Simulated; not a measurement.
# TiSeS3: one candidate of a structure search

The task: take a trial cell of TiSeS3 to zero force and stress.

Computed with an electronic-structure code (DFT PBE, scalar-relativistic, plane waves, PAW, unless a step's input says otherwise).

### 1 The structure to begin with

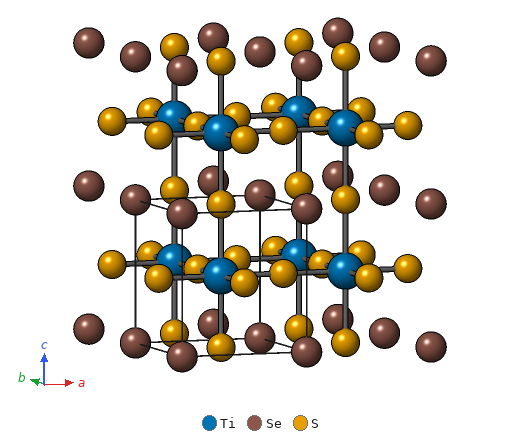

The starting structure, seen slightly off an axis (titanium blue, selenium brown, sulfur amber). 2×2×2 cells are drawn. Atoms on the faces are drawn again on the opposite ones.

As a file:

```xyz
5
Lattice="4.4985 0.0000 0.0000 0.0000 4.6436 0.0000 0.0000 0.0000 4.8886" Properties=species:S:1:pos:R:3 pbc="T T T"
Ti    2.2493    2.3218    2.4443
Se    0.0000    0.0000    0.0000
S     0.0000    2.3218    2.4443
S     2.2493    2.3218    0.0000
S     2.2493    0.0000    2.4443
```

Recipe of the guess: species swapped into a database cell of TiPbO3 (Pmmm, No. 47), with Se on the Pb sites and S on the O sites. The dimensions are guesses.

### 2 A first look at the guess

The input, input.yaml:

```yaml
crystal:
  lattice:
    - [4.49853277, 0.0, 0.0]
    - [0.0, 4.64364673, 0.0]
    - [0.0, 0.0, 4.88859906]
  atoms:
    - { symbol: Ti, position: [0.5, 0.5, 0.5], spin: 1.0 }
    - { symbol: Se, position: [0.0, 0.0, 0.0] }
    - { symbol: S, position: [0.0, 0.5, 0.5] }
    - { symbol: S, position: [0.5, 0.5, 0.0] }
    - { symbol: S, position: [0.5, 0.0, 0.5] }
basis:
  ecutwfc: 420
kpoints:
  mp_grid: { grid: [4, 4, 4] }
hamiltonian:
  xc: pbe
scf:
  occupations: { method: gaussian, width: 0.1 }
  lower_state_search: "off"
output:
  forces: true
  stress: true
  eigenvalues: true
  populations: true
magnetization:
  spin_polarized: true
```

Command:

```bash
$ dft run input.yaml --threads 1 --pin off --max-ram 2560MiB --backend cpu --events-out ev --progress --plain --runs-dir out
```

The log of the run, shortened:

```text
[...]
SCF converged after 23 iterations
Magnetization: 0.4740 μB (23.2370 up, 22.7630 down)
Absolute magnetization: 0.5053 μB (∫|ρ↑−ρ↓|, with the PAW one-centre terms)
Spin contamination: 0.0164 ħ² per cell (⟨S²⟩ above its minimum at these occupations)
Per-site moments (μB) at R_I (Å): [(0.06284430632370533, 0.9278223838124999), (0.3189244019679311, 1.3334704848127688), (0.006915649215421488, 0.9278223838124999), (0.0012581708041135104, 1.008273556125), (-0.00013235124983021991, 0.9577521380625)]
Free energy (F): -10675.103043 eV
[...]
E sigma→0 (E₀):  -10675.091081 eV
Entropy (-TS):   -0.023924 eV (-4.785 meV/atom)
Fermi energy:    7.146226 eV
[...]
--- Forces (eV/Å), atoms counted from 1 ---
  atom   1  Ti     0.00000000     0.00000000     0.00000000
  atom   2  Se     0.00000000     0.00000000     0.00000000
  atom   3  S     -0.00000000     0.00000000     0.00000000
  atom   4  S      0.00000000     0.00000000     0.00000000
  atom   5  S      0.00000000     0.00000000     0.00000000
[...]
--- Stress (GPa, compression-positive) ---
        5.266774       0.000000       0.000000
        0.000000       1.011468       0.000000
        0.000000       0.000000      -0.494741
  P = ⅓ Tr σ = 1.9278 GPa (19.278 kbar)
--- Band table (eV; the first three rows and the last of 54) ---
[...]
--- Löwdin populations: 5 sites ---
  site symbol       q [e]    m [muB]
     0     Ti     11.3427     0.0938
     1     Se     15.8984     0.3842
     2      S      6.1851     0.0046
     3      S      6.2066    -0.0065
     4      S      6.1953    -0.0064
  spilling = 0.003735 (of n_electrons = 46.000000)
```

Run time: 28 s. Hardware: 1 thread of Intel Xeon Platinum 8259CL at 2.50GHz (Skylake/Cascade Lake), shared host; peak memory 0.49 GiB.

By site:

```tsv
atom	moment in the atom's sphere (μB)	Löwdin electrons
Ti1	0.06	11.34
Se2	0.32	15.90
S3	0.01	6.19
S4	0.00	6.21
S5	0.00	6.20
```

The Löwdin counts miss 0.17 of the 46 electrons, which the atomic orbitals do not span, so they are no charges.

Read-out: pressure 1.9 GPa, largest force 0.00 eV/Å, gap on this mesh none (metal). The relaxation goes to the converged mesh at once.

(Part 1 of 2 ends here.)
